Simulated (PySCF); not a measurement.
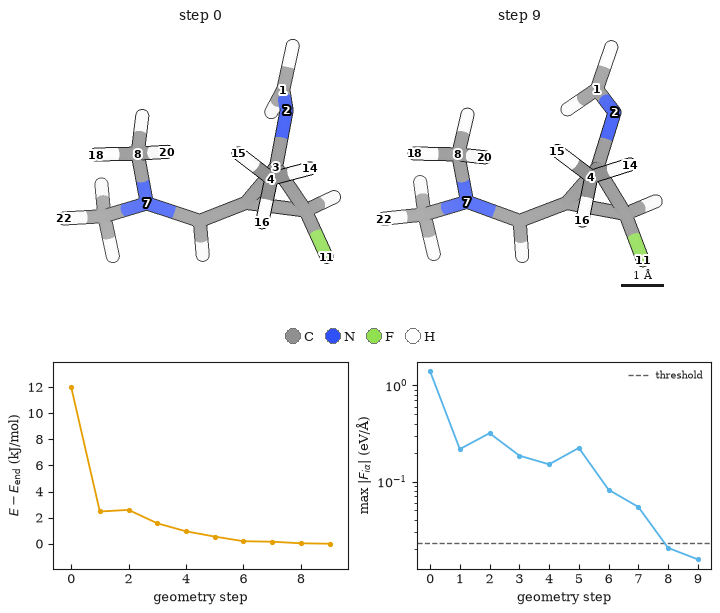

First and last geometry of a relaxation of C$_{8}$H$_{13}$FN$_{2}$, with the history of the run. The picture is a stick view, seen at a tilt.

The start comes from GFN2-xTB.

Method: PBE0-D3(BJ)/def2-SVP geometry optimisation, gas phase (PySCF). 

Q: Read the history and describe the run.

A: It converged. After 9 geometry steps the energy has fallen by 12.0 kJ/mol. Largest force component: 1.4 eV/Å at the start, 0.015 eV/Å at the end. An H atom moves most after the best rigid fit: 0.59 Å. By element the largest moves are H 0.59 Å, N 0.23 Å, C 0.13 Å, F 0.13 Å. Among the contacts that change: C–N 1.413 → 1.435 Å, C–C 1.325 → 1.342 Å, C–H 1.084 → 1.096 Å, C–H 1.098 → 1.108 Å. Among the angles between lasting bonds that change: C–N–C 122.5° → 119.8°, N–C–C 118.6° → 115.9°, C–C–H 119.4° → 117.1°. Among other motions, torsion angles change about C–N by about 25°.

Timing: the PBE0-D3(BJ)/def2-SVP geometry optimisation behind this (24 atoms in its input) needed 6.4 min of wall time on one thread (processor not recorded).
